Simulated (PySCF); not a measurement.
## Electronic structure of AuCl$_{4}$ (SMILES [Cl][Au-]([Cl])([Cl])[Cl]) (charge −1) in real space

Input file:

```
{"job": {"xc": "PBE0", "basis": {"default": "x2c-SVPall-2c", "Au": "us-x2c-SVPall-2c"}, "rel": "so", "kind": "hnmr"}, "charge": -1, "multiplicity": 1}
Au     0.014993    -0.022157    -0.012377
Cl     2.334937    -0.039856    -0.004555
Cl     0.032779     2.297780    -0.000028
Cl    -2.304690    -0.004074    -0.017411
Cl    -0.003179    -2.342163    -0.027749
```

Command:

```sh
OMP_NUM_THREADS=1 python heavy_run.py task.json out
```

Geometry: PBE0-D3(BJ)/def2-SVP.

Theory: PySCF 2.14.0, PBE0/x2c-SVPall-2c Au:us-x2c-SVPall-2c, SCF density, gas phase, X2C.

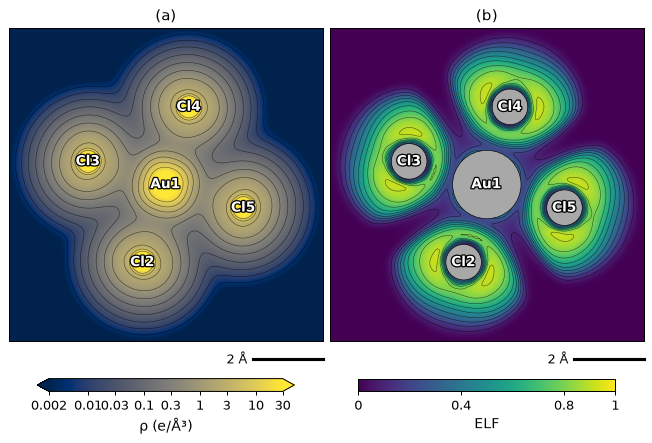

Figure 1. (a) total electron density; (b) electron localisation function on the molecular plane. Grey discs cover the atomic cores in the ELF map.

Interpret the plot.

- Atoms in the plane: Au and Cl.
- Au–Cl (2.32 Å): the density is about 0.61 e/Å³ at the midpoint; the ELF peaks at about 0.80 in the valence shell of Cl, 0.8 Å from its nucleus, and is about 0.30 at the midpoint.

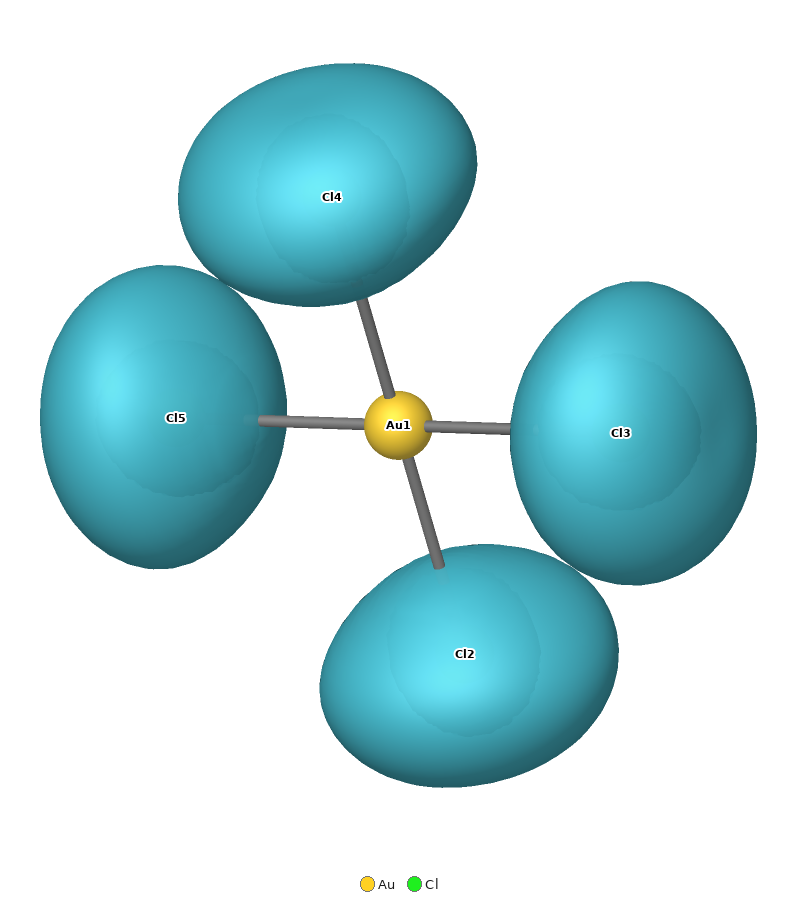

Figure 2. Isosurface of the electron localisation function at 0.75 (cyan), seen at a tilt. Only the valence region is drawn (cores and ρ < 0.01 e/Å³ removed).

What do the ELF domains correspond to?

The surface consists of four regions wrapped around Cl (the valence shell of each).

Cost: the PySCF run behind this (5 atoms in its input) took 6.5 min on one thread of Arm Neoverse V1, with a peak memory of 1.3 GiB. The host was shared with other jobs, which can slow a run.
